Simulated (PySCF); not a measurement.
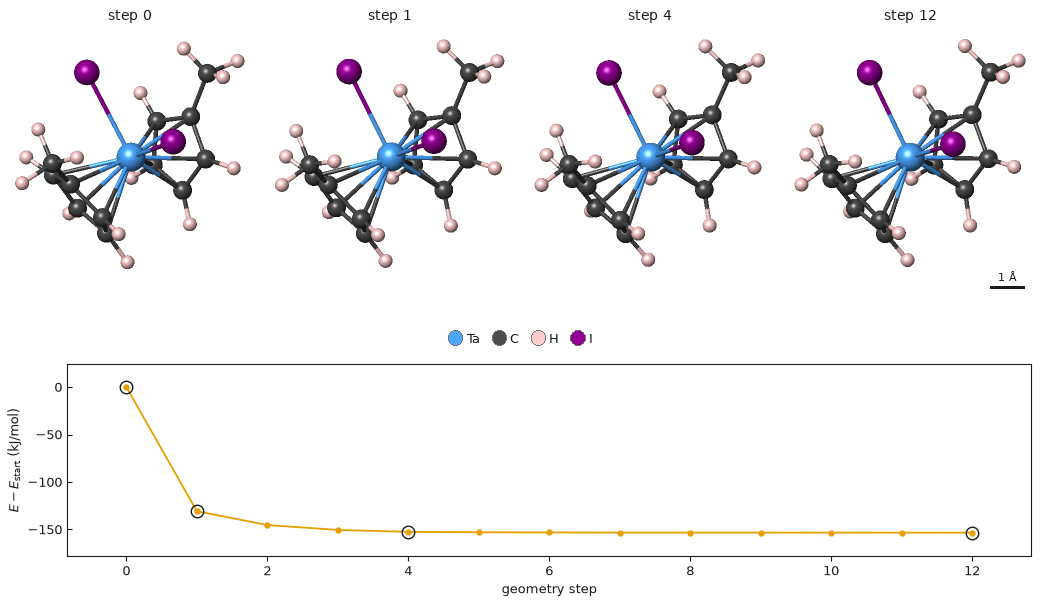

Frames of a relaxation of C₁₂H₁₄I₂Ta (multiplicity 2), marked on the history of the run. Style: ball-and-stick. Shown from a free direction.

The start comes from GFN1-xTB. Its atoms were then displaced at random by about 0.03 Å.

These are results of PySCF, PBE0-D3(BJ)/def2-SVP geometry optimisation, gas phase, not measurements. 

What happens along the run?

Answer. Over 12 geometry steps the energy falls by 153.4 kJ/mol. An H atom moves most after the best rigid fit: 0.13 Å. By element the largest moves are H 0.13 Å, C 0.13 Å, I 0.09 Å, Ta 0.07 Å. Near-neighbour distances that change, for instance: C–Ta 2.326 → 2.443 Å, C–C 1.516 → 1.411 Å, C–Ta 2.337 → 2.432 Å, C–Ta 2.354 → 2.445 Å. Among the angles between lasting bonds that change: Ta–C–H 131.4° → 119.9°, H–C–H 98.9° → 108.6°, C–C–H 133.8° → 125.4°. The run took 71 min on 1 thread of Arm Neoverse V1, on a shared host. From step 0 to 1: an H atom moves most (0.15 Å), energy −130.8 kJ/mol. From step 1 to 4: an H atom moves most (0.09 Å), energy −21.7 kJ/mol. From step 4 to 12: an I atom moves most (0.06 Å), energy −0.88 kJ/mol.
